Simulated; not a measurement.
# NaVS3 (model cell, started as cubic perovskite with V in the octahedra), mode at Γ of 120.0i cm⁻¹, pattern of space group no. 6: energy from the parent against largest atomic shift, fitted and tested on a withheld row

System: NaVS3 (model cell, started as cubic perovskite with V in the octahedra), mode at Γ of 120.0i cm⁻¹, pattern of space group no. 6, 1 Na, 1 V and 3 S in the cell. Cell as run: a = 4.332, b = 4.332, c = 5.603 Å, angles 90.0, 90.0, 90.0°, 5 atoms. From the study “NaVS3 in P4mm, a phase reached by a soft mode: a soft mode frozen in”.

Method: DFT PBEsol, scalar-relativistic, plane waves, PAW; PAW set soft_1. Settings shared by all rows: cutoff 420 eV, 8×8×6 k-mesh, Methfessel-Paxton occupations, smearing width 0.2 eV. Each path keeps the symmetry of its pattern, so a lower phase may lie along a pattern not tried. The phonon runs are without spin polarisation, although V often carries a moment. The starting cell was built on a prototype and not taken from a measurement, so the phase need not exist.

Computed values, one withheld:

```
largest atomic shift (Å)  energy from the parent (meV/atom)
                       0                               0.00
                    0.04                              -0.37
                    0.08                              -1.40
                    0.14                              -3.90
                    0.22                              -8.59
                    0.32                                  ?
                    0.45                               3.73
                     0.6                              77.85
```

**Question.** Choose a law, fit it, and give the withheld energy from the parent (largest atomic shift = 0.32 Å).

**Law.** Measured from the parent, where it is zero, the energy is expanded in even powers of the amplitude, as for a mode whose two signs are alike. In symbols, E = c2 u² + c4 u⁴ + c6 u⁶, with energy from the parent in meV/atom.

**Fit.** Least squares on 6 rows gives c2 = -235.304, c4 = 1250.63 and c6 = 10.2784.

```
largest atomic shift (Å)  computed     fit  computed − fit
                    0.04     -0.37  -0.373           0.003
                    0.08     -1.40  -1.455           0.055
                    0.14     -3.90  -4.131           0.231
                    0.22     -8.59  -8.458          -0.132
                    0.45      3.73   3.720           0.010
                     0.6     77.85  77.852          -0.002
```

The quadratic term is negative, so the parent is unstable along this mode; the fit's minimum lies at u = 0.307 Å, 11.1 meV/atom down.

**Prediction.** At largest atomic shift = 0.32 Å the law predicts -10.970 meV/atom. The computed value is -12.83 meV/atom, 1.860 below the prediction. The row lies between fitted rows, so this is an interpolation. The miss is 17 times the rms residual of the fit, 0.111.

So the prediction fails: the law follows the fitted rows but not this one.

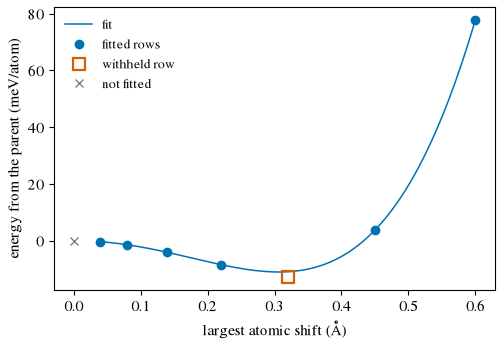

The rows, the fitted law and the withheld row.

Wall times in the study that this comes from, which may hold more runs than are used here (PBEsol, NaVS3, cutoff 420 eV), all on 4 threads of Intel Xeon Platinum 8375C at 2.90GHz (Ice Lake), shared host:

| run | atoms | k-mesh | q-mesh | runs | wall time |
| --- | --- | --- | --- | --- | --- |
| SCF | 5 | 4×4×4 | – | 1 | 2.7 s |
| cell relaxation | 5 | 8×8×8 | – | 2 | 3.2 to 8.5 s each |
| DFPT phonons | 5 | 8×8×8 | – | 1 | 34 s |
| DFPT phonons | 5 | 8×8×8 | 4×4×4 | 1 | 11 min |
| SCF | 10 | 8×8×8 | – | 21 | 3.4 to 44 s each |
| cell relaxation | 10 | 8×8×8 | – | 7 | 14 s to 4.7 min each |
| DFPT phonons | 10 | 8×8×8 | – | 3 | 8.5 to 10 min each |
| SCF | 20 | 8×6×4 | – | 6 | 26 to 31 s each |
| cell relaxation | 20 | 8×6×4 | – | 1 | 11 min |
| cell relaxation | 5 | 8×8×6 | – | 4 | 15 to 49 s each |
| DFPT phonons | 5 | 8×8×6 | – | 2 | 46 s to 2 min each |
| SCF | 5 | 8×8×6 | – | 14 | 3.1 to 8.8 s each |

[Logs are printed without paths, hosts, clocks, repeated set-up lines and the standing remarks that a program may print on its own settings, such as how far it seeks lower states.]

[Hosts, paths, dates, database ids (printed as entryN), source tags and the programs' standing remarks are cut or masked in the printed files.]
